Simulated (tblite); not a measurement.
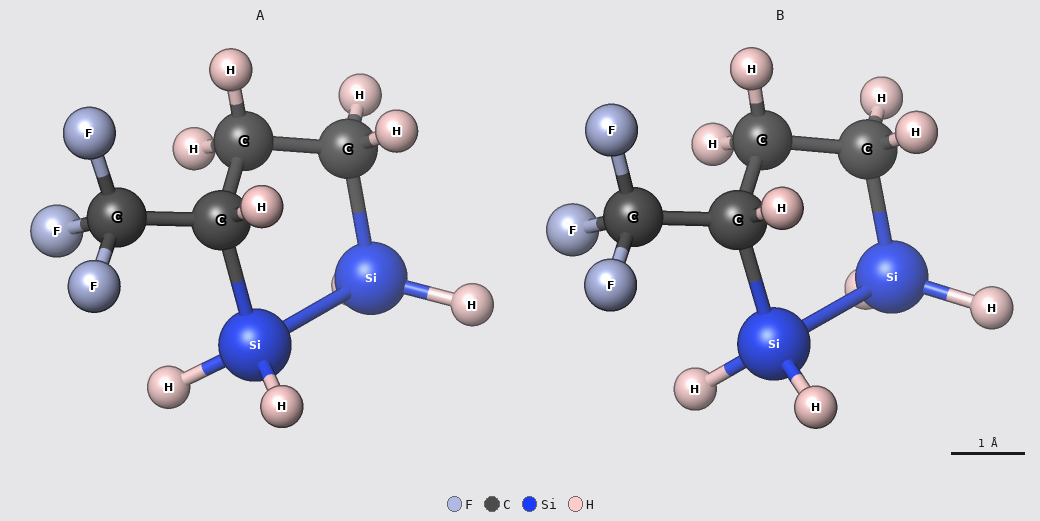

Two geometries of C4H9F3Si2, drawn at one scale. One is the start of a relaxation, the other its converged end. A ball-and-stick model, seen at a tilt.

The calculation used GFN2-xTB geometry optimisation, gas phase (tblite 0.8.0). 

Question: Which of the two is the end point?

Answer: Structure A is the relaxed one. After 36 geometry steps the energy has fallen by 17.3 kJ/mol. The atom that moves furthest after the best rigid fit is an H atom (0.20 Å). Largest moves by element: H 0.20 Å, F 0.07 Å, C 0.05 Å, Si 0.04 Å. Among the contacts that change: Si–Si 2.348 → 2.319 Å, C–Si 1.896 → 1.918 Å, H–Si 1.488 → 1.468 Å, C–C 1.549 → 1.532 Å. Bond angles that change, for instance: Si–Si–H 112.8° → 121.3°, Si–Si–H 111.1° → 118.4°, H–Si–H 114.4° → 107.3°. The run took 0.32 s on 1 thread of Arm Neoverse V1 (shared host).
